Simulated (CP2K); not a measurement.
1,1,1-trifluoroethane has these distinct C atoms: C1 (bonded to C and 3 H) and C2 (bonded to C and 3 F).

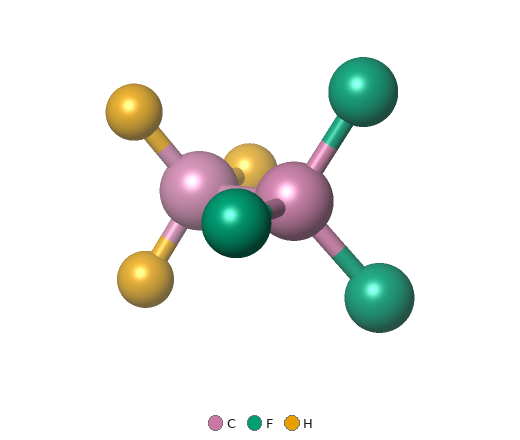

The molecule (carbon pink, fluorine teal, hydrogen orange).

```xyz
8

C     0.7961   -0.1464    0.0151
C    -0.6833    0.1225   -0.0188
F    -1.3440   -0.6561   -0.9346
F    -0.9613    1.4240   -0.3385
F    -1.2672   -0.1164    1.1959
H     0.9699   -1.1927    0.2883
H     1.2589    0.5084    0.7620
H     1.2308    0.0567   -0.9694
```

Their partial C K spectra (CP2K XAS_TDP, all-electron GAPW, PBEh(45%), aug-cc-pVDZ, TDA, GW2X-corrected core level, no relativity) are given in random order, each times the number of alike atoms.

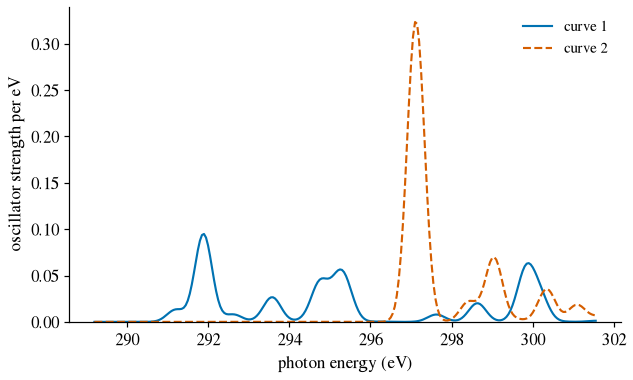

Gaussian full width 0.5 eV, oscillator strength per eV, alike atoms added, rows of zeros left out.

**Question.** Which curve belongs to which atom?

Curve 1: C1 (bonded to C and 3 H), leading line at 291.88 eV (f = 0.051 an atom), ionisation energy 293.56 eV, term value 1.68 eV. Curve 2: C2 (bonded to C and 3 F), leading line at 297.11 eV (f = 0.087 an atom), ionisation energy 300.22 eV, term value 3.11 eV. The leading line of an atom is its first one with 35 % of the strongest within 2.5 eV of its lowest line over the strength cut. A line lies at the core ionisation energy, which rises as an atom loses charge to its neighbours or to a π system, less the term value, which is large for a low π* or σ* orbital with weight on that atom.

Cost of the run (CP2K, core-level spectrum, PBEh(45%), all-electron, C2H3F3, 8 atoms, basis aug-cc-pVDZ): 16 s of wall time on 2 threads of Arm Neoverse V2, shared host.

[Banner, clock and machine lines of the logs are left out without a mark of their own.]

[Logs are printed without paths, hosts, clocks, repeated set-up lines and the standing remarks that a program may print on its own settings, such as how far it seeks lower states.]

[Hosts, paths, dates, database ids (printed as entryN), source tags and the programs' standing remarks are cut or masked in the printed files.]
